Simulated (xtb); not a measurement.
# GeSbH4F (SMILES [F][GeH2][SbH2]) at GFN1-xTB

What is the vertical ionisation energy of GeSbH4F at GFN1-xTB? 

The calculation is run with xtb 6.7.1.

5 further runs of the same task are left out: 1 for a known fault of the program, 4 set aside as unsound or not needed.

**1. The structure to begin with**

GeSbH4F has 7 atoms, charge 0, and is taken as a singlet. SMILES: `[F][GeH2][SbH2]`. Geometry: optimised at GFN2-xTB. This is one conformer, not always the lowest.

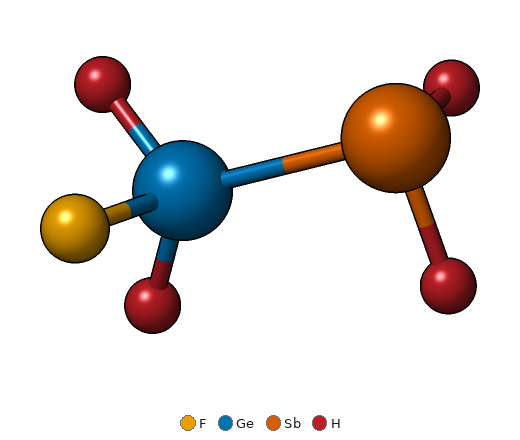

Viewed from a chosen angle; fluorine amber, germanium blue, antimony orange, hydrogen red.

**2. Energy and gradient at GFN1-xTB**

.CHRG reads:

```
0
```

.UHF reads:

```
0
```

geom.xyz reads:

```xyz
7

F     -1.839133     1.194778    -0.554019
Ge    -0.571790    -0.066067    -0.586043
Sb     1.315778     0.824883     0.945021
H     -1.492738    -1.262010    -0.327963
H     -0.384264    -0.099067    -2.108174
H      0.750828    -0.196100     2.179852
H      2.282618    -0.464317     0.405626
```

The run is started by

```sh
$ xtb --json --grad --gfn 1 -- geom.xyz > run.log 2> xtb.err
```

Log:

```text
* xtb version 6.7.1
[...]
          :  # basis functions                  32          :
[...]
          :  # electrons                        20          :
[...]
          :  Hamiltonian                  GFN1-xTB          :
[...]
          :  net charge                          0          :
          :  unpaired electrons                  0          :
[...]
   *** convergence criteria satisfied after 11 iterations ***
[...]
         ::                     SUMMARY                     ::
         :::::::::::::::::::::::::::::::::::::::::::::::::::::
         :: total energy             -11.521263847376 Eh    ::
         :: gradient norm              0.028627917207 Eh/a0 ::
         :: HOMO-LUMO gap              4.289346255932 eV    ::
         ::.................................................::
         :: SCC energy               -11.544204432310 Eh    ::
         :: -> electrostatic           0.050846456304 Eh    ::
         :: repulsion energy           0.024928078443 Eh    ::
         :: dispersion energy         -0.001987493508 Eh    ::
         :: halogen bond corr.         0.000000000000 Eh    ::
         :: add. restraining           0.000000000000 Eh    ::
         :: total charge              -0.000000000000 e     ::
         :::::::::::::::::::::::::::::::::::::::::::::::::::::
[...]
        10        2.0000           -0.4240841             -11.5399 (HOMO)
        11                         -0.2664535              -7.2506 (LUMO)
[...]
     #   Z sym  total        # sym  WBO       # sym  WBO       # sym  WBO
 ---------------------------------------------------------------------------
     1   9 F    1.102 --     2 Ge   1.008
     2  32 Ge   3.927 --     1 F    1.008     3 Sb   0.985     5 H    0.898
                             4 H    0.894
     3  51 Sb   2.990 --     2 Ge   0.985     7 H    0.925     6 H    0.916
     4   1 H    1.003 --     2 Ge   0.894
     5   1 H    1.001 --     2 Ge   0.898
     6   1 H    0.999 --     3 Sb   0.916
     7   1 H    0.998 --     3 Sb   0.925
 ---------------------------------------------------------------------------
[...]
          | TOTAL ENERGY              -11.521263847376 Eh   |
          | GRADIENT NORM               0.028627917207 Eh/α |
          | HOMO-LUMO GAP               4.289346255932 eV   |
           -------------------------------------------------
[...]
```

Standard error:

```text
normal termination of xtb
```

Wall time 0.03 s (1 thread of Intel Xeon 6975P-C (Granite Rapids), shared host).

**3. The doublet cation: the charge distribution at GFN1-xTB**

struc.xyz reads:

```xyz
7
FGeH4Sb
F     -1.839133     1.194778    -0.554019
Ge    -0.571790    -0.066067    -0.586043
Sb     1.315778     0.824883     0.945021
H     -1.492738    -1.262010    -0.327963
H     -0.384264    -0.099067    -2.108174
H      0.750828    -0.196100     2.179852
H      2.282618    -0.464317     0.405626
```

The run is started by

```sh
$ xtb struc.xyz --lmo --gfn 1 --chrg 1 -u 1 > run.log
```

Log:

```text
* xtb version 6.7.1
[...]
          :  # basis functions                  32          :
[...]
          :  # electrons                        19          :
[...]
          :  Hamiltonian                  GFN1-xTB          :
[...]
          :  net charge                          1          :
          :  unpaired electrons                  1          :
[...]
   *** convergence criteria satisfied after 12 iterations ***
[...]
         ::                     SUMMARY                     ::
         :::::::::::::::::::::::::::::::::::::::::::::::::::::
         :: total energy             -10.989757161316 Eh    ::
         :: gradient norm              0.050844540299 Eh/a0 ::
         :: HOMO-LUMO gap              4.066516110622 eV    ::
         ::.................................................::
         :: SCC energy               -11.012697746250 Eh    ::
         :: -> electrostatic           0.154628518774 Eh    ::
         :: repulsion energy           0.024928078443 Eh    ::
         :: dispersion energy         -0.001987493508 Eh    ::
         :: halogen bond corr.         0.000000000000 Eh    ::
         :: add. restraining           0.000000000000 Eh    ::
         :: total charge               1.000000000000 e     ::
         :::::::::::::::::::::::::::::::::::::::::::::::::::::
[...]
        10        1.0001           -0.6397838             -17.4094 (HOMO)
        11                         -0.4903421             -13.3429 (LUMO)
[...]
     #   Z sym  total        # sym  WBO       # sym  WBO       # sym  WBO
 ---------------------------------------------------------------------------
     1   9 F    1.136 --     2 Ge   1.043
     2  32 Ge   3.562 --     1 F    1.043     3 Sb   1.031     4 H    0.879
                             5 H    0.443
     3  51 Sb   3.021 --     2 Ge   1.031     7 H    0.913     6 H    0.901
     4   1 H    1.002 --     2 Ge   0.879
     5   1 H    0.514 --     2 Ge   0.443
     6   1 H    0.995 --     3 Sb   0.901
     7   1 H    0.996 --     3 Sb   0.913
 ---------------------------------------------------------------------------
[...]
          | TOTAL ENERGY              -10.989757161316 Eh   |
          | GRADIENT NORM               0.050844540299 Eh/α |
          | HOMO-LUMO GAP               4.066516110622 eV   |
           -------------------------------------------------
[...]
```

Standard error:

```text
normal termination of xtb
```

It also wrote xtblmoinfo:

```text
7
 9       -3.4754576768        2.2578031997       -1.0469441778 -0.2611527148E+00
32       -1.0805265008       -0.1248485359       -1.1074607673  0.5532340484E+00
51        2.4864600608        1.5588029549        1.7858308720  0.4577207367E+00
 1       -2.8208659958       -2.3848532665       -0.6197602490  0.7112051993E-01
 1       -0.7261537196       -0.1872094980       -3.9838714830  0.7452545794E-01
 1        1.4188592867       -0.3705752930        4.1193232722  0.5820027457E-01
 1        4.3135228671       -0.8774319650        0.7665220490  0.4635167729E-01
   10    1.81139170   -0.49034207   -0.63978378  -11.01269775
 2        2.6054897308        2.1865785122        1.7900356054
 1       -2.9143629074        1.7359733582       -1.0304180384
 2       -3.7638478279        2.0856704712       -1.3673527241
 2       -3.2396779060        2.6306211948       -1.1669315100
 2       -3.6206567287        2.2370510101       -0.6178821325
 1        1.7108744383        0.2600669861        3.3409533501
 1        3.7166304588       -0.0915371478        1.0565479994
 1        0.7797102928        0.7424945235        0.3913763463
 1       -2.2707962990       -1.8174391985       -0.6731281281
 1       -0.7167665958       -0.1774271280       -3.2339317799
  0.089523  0.300422  0.450272  0.067926  0.092425 -0.000180 -0.000389
  0.006861  0.315901  0.563416  0.013155  0.000880  0.068225  0.031561
```

It took 0.034 s on 1 thread of Intel Xeon 6975P-C (Granite Rapids), shared host.

Atomic charges (e):

| atom | Mulliken | CM5 |
| --- | --- | --- |
| F1 | -0.261 | -0.272 |
| Ge2 | +0.553 | +0.420 |
| Sb3 | +0.458 | +0.385 |
| H4 | +0.071 | +0.132 |
| H5 | +0.075 | +0.136 |
| H6 | +0.058 | +0.105 |
| H7 | +0.046 | +0.093 |

**4. Summary of results**

Level: GFN1-xTB.

| quantity | value |
| --- | --- |
| singlet GeSbH4F: total energy | -11.52126 Eh |
| singlet GeSbH4F: dipole moment | 4.38 D |
| singlet GeSbH4F: HOMO energy | -11.54 eV |
| singlet GeSbH4F: LUMO energy | -7.25 eV |
| singlet GeSbH4F: HOMO–LUMO gap | 4.29 eV |
| singlet GeSbH4F: dispersion energy | -5.22 kJ/mol |
| singlet GeSbH4F: largest force on an atom | 0.840 eV/Å |
| doublet cation: total energy | -10.98976 Eh |
| doublet cation: HOMO energy (partly filled) | -17.41 eV |
| doublet cation: LUMO energy | -13.34 eV |
| doublet cation: dispersion energy | -5.22 kJ/mol |
| vertical ionisation energy (to the doublet cation) | 14.463 eV |

**Reading.** The vertical ionisation energy comes to 14.46 eV (334 kcal/mol). The largest force (singlet GeSbH4F) is 0.84 eV/Å: the shape isn't a stationary point for this species at this level. xTB total energies overstate such differences by several eV unless an empirical shift is taken off; none is applied here. Mulliken charges (doublet cation) run from -0.26 on F1 to +0.55 on Ge2.
